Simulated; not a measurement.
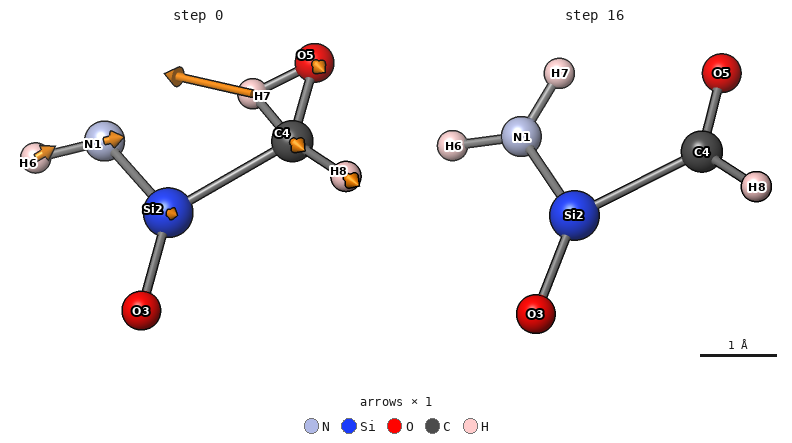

The structure of CH3NO2Si before (left) and after (right) a relaxation, at one scale. The orange arrows give the displacements, at their true length.

Style: ball-and-stick. Shown at a tilt.

The run was meant to prepare an end point of a later path (hydrogen shift) calculation, from a guessed geometry; whether the relaxed structure still is that end point isn't judged here.

Method: RKS CAM-B3LYP-D4/def2-SVP.

The input:
```yaml
crystal:
  periodic: [false, false, false]
  atoms:
    - { symbol: "N", position_ang: [-0.76178, 0.89772, 0.8266] }
    - { symbol: Si, position_ang: [-0.25593, -0.66166, 0.41643] }
    - { symbol: O, position_ang: [-0.57825, -2.006, 1.01268] }
    - { symbol: C, position_ang: [0.90886, -0.4008, -1.08192] }
    - { symbol: O, position_ang: [1.17346, 0.66979, -1.5664] }
    - { symbol: H, position_ang: [-1.39019, 1.11053, 1.58266] }
    - { symbol: H, position_ang: [0.59645, 0.61437, -0.8371] }
    - { symbol: H, position_ang: [1.35552, -1.32197, -1.51074] }
basis:
  gaussian: { orbitals: def2-SVP }
hamiltonian:
  xc: cam_b3lyp
  dispersion: d4
relax:
  f_tol: 0.02
  max_steps: 50
output:
  orbitals: {}
```

Run as
```bash
dft run input.yaml --threads 2 --pin off --max-ram 3072MiB --backend cpu --events-out ev --progress --plain --runs-dir out
```

Q: Describe what moved and what it gained.

A: The energy falls by 643.3 kJ/mol in 16 geometry steps. Largest force component: 12 eV/Å at the start, 0.013 eV/Å at the end. H7 moves most after the best rigid fit: 1.48 Å. Largest moves by element: H 1.48 Å, N 0.30 Å, C 0.30 Å, O 0.27 Å, Si 0.17 Å. Some distances before and after: C4–H7 1.090 → 2.782 Å, O5–H7 0.932 → 2.464 Å, N1–H7 2.166 → 1.016 Å, Si2–H7 1.981 → 2.348 Å. New bonds form: N1–H7 (2.17 → 1.02 Å). Bonds break: C4–H7 (1.09 → 2.78 Å), O5–H7 (0.93 → 2.46 Å). Among the angles between lasting bonds that change: Si2–C4–O5 124.7° → 118.7°, Si2–C4–H8 115.7° → 120.4°, O3–Si2–C4 124.2° → 126.5°. The run took 36 s on 2 threads of Intel(R) Xeon(R) Platinum 8488C (Sapphire Rapids), with other jobs on the host, peak memory 0.23 GiB.
